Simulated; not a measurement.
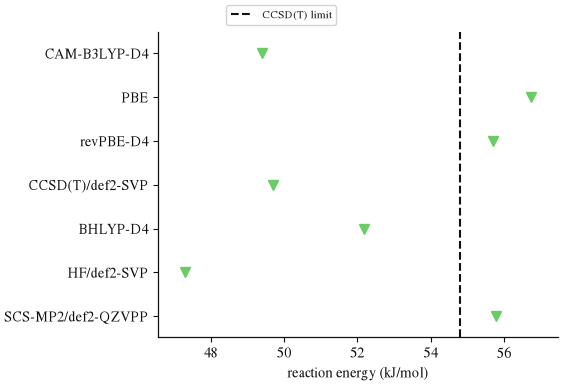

Electronic reaction energy of BH₂SeCl (ClB[SeH]) + CH₅B (BC) → CH₅B₂Cl (BCBCl) + H₂Se ([SeH2]) (SMILES in brackets) at several levels (functionals in def2-TZVPP unless a basis is named), isolated molecules at PBE0-D4 triple-zeta geometries, minima by their frequencies, no zero-point or thermal terms. The line is frozen-core CCSD(T) at the basis limit (MP2 extrapolated from triple and quadruple zeta, plus CCSD(T) less MP2 in a smaller set). No dispersion term is added to PBE. The distance of CCSD(T)/def2-SVP, HF/def2-SVP and SCS-MP2/def2-QZVPP to the limit includes basis error.

What do zero-point energy and temperature add?

Zero-point change −8.0 kJ/mol; at 298.15 K and 1 bar the CCSD(T) limit plus thermal terms gives an enthalpy of reaction of 48.3 and a free energy of 49.8 kJ/mol (harmonic PBE0-D4 modes, ideal gas).

Give the values.

```
             level  kJ/mol  less CCSD(T) limit
      CAM-B3LYP-D4    49.4                −5.4
               PBE    56.7                 1.9
         revPBE-D4    55.7                 0.9
  CCSD(T)/def2-SVP    49.7                −5.1
          BHLYP-D4    52.2                −2.6
       HF/def2-SVP    47.3                −7.5
SCS-MP2/def2-QZVPP    55.8                 1.0
     CCSD(T) limit    54.8                 0.0
```

Caveats: no scalar relativity up to krypton; outer-core shells are correlated without core-valence functions, which makes the correlated values less sure; one conformer of each flexible molecule.
